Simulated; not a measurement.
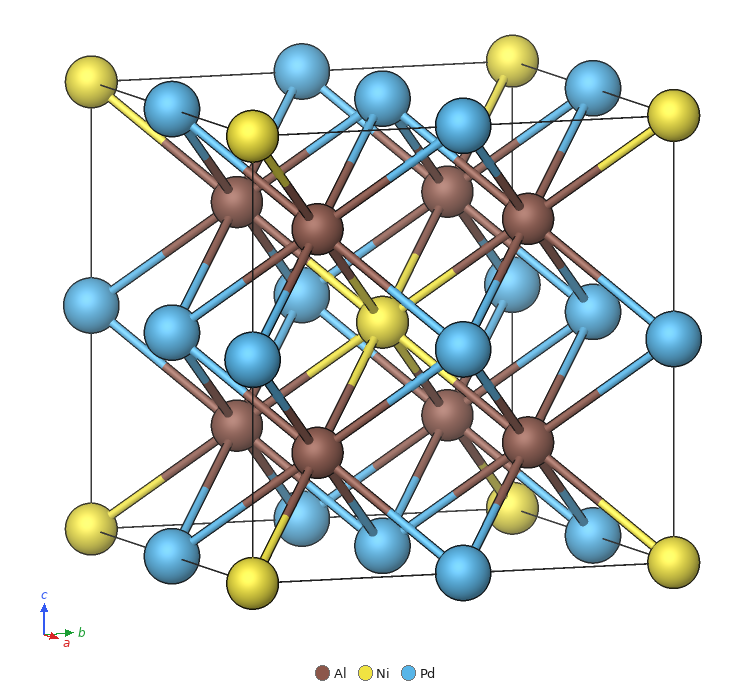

A ball-and-stick picture of a crystal structure, seen slightly off an axis. Lines trace the edges of the conventional unit cell.

Al₄NiPd₃, space group Im-3m (No. 229), a = 6.075 Å, b = 6.075 Å, c = 6.075 Å, α = 90.00°, β = 90.00°, γ = 90.00°. The structure comes from a structure type filled with these elements by a generator (whether the compound takes this form wasn't checked). Earlier steps of the study may have refined or changed the cell and positions. It went into a calculation with the program.

This one geometry was computed with an electronic-structure code (DFT, plane waves, PAW) at three levels of theory: PBE, r2SCAN and LDA.

> Which level gives the highest pressure at this volume, and what does that say about its equilibrium volume?

Highest: PBE (0.0 GPa), which points to the largest equilibrium volume. Lowest, with the smallest volume: LDA (-9.5 GPa). Levels within 0.5 GPa of each other can't be told apart.

> How does the band gap change with the level of theory?

All levels give a metal.

> Collect the results in a table.

| level | cutoff (eV) | k-mesh of the run's cell | gap (eV) | pressure (GPa) |
| --- | --- | --- | --- | --- |
| PBE | 420 | 10×10×10 | metal | 0.0 |
| r2SCAN | 500 | 10×10×10 | metal | -4.1 |
| LDA | 420 | 10×10×10 | metal | -9.5 |

Gaps are taken on the k-mesh, the band path or extra points of each run.

Wall-clock times with 8 atoms in the input: PBE single point, 26 s; LDA single point, 26 s; r2SCAN single point, 37 s. They ran on 4 threads of Arm Neoverse V2. Launch command: `dft run input.yaml --threads 4 --pin off --max-ram 8192MiB --backend cpu --events-out ev --progress --plain --runs-dir out`. The times give a sense of scale, and aren't a controlled comparison. The hosts were shared with other jobs. The program was a development build.
